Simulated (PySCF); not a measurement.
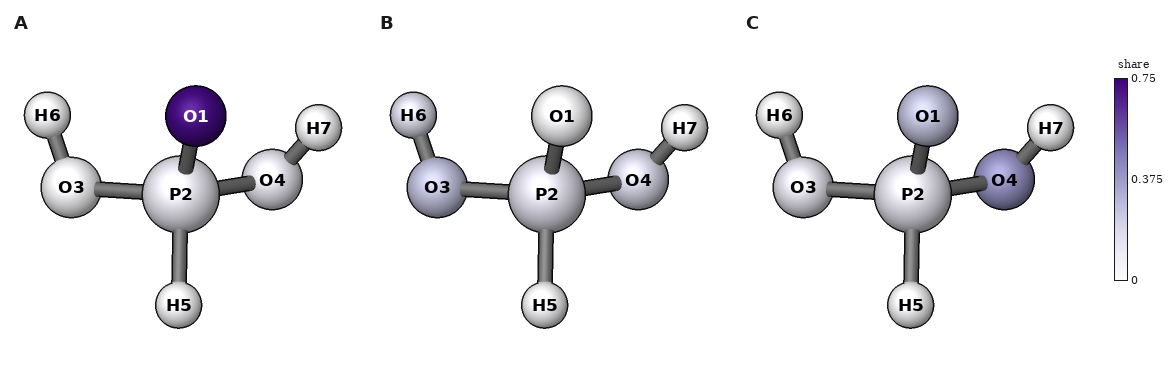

Each panel colours the atoms by their Löwdin share in one orbital (up to four of the largest shares; other atoms are shown as zero). Geometry: a frame of a GFN2-xTB molecular-dynamics simulation, not a minimum. Method: PBE0/def2-SVPD (PySCF 2.14.0).

The panels show the HOMO−2, HOMO, LUMO, in some order. Which is which?

Answer. A: HOMO, −8.73 eV; O1 0.72, O4 0.11, P2 0.10
B: LUMO, 0.07 eV; O3 0.26, O4 0.19, H6 0.16, P2 0.15
C: HOMO−2, −10.44 eV; O4 0.40, O1 0.26, P2 0.12, O3 0.12

The TDDFT PBE0/def2-SVPD run behind this (7 atoms in its input) took 15 s on one thread (processor not recorded).
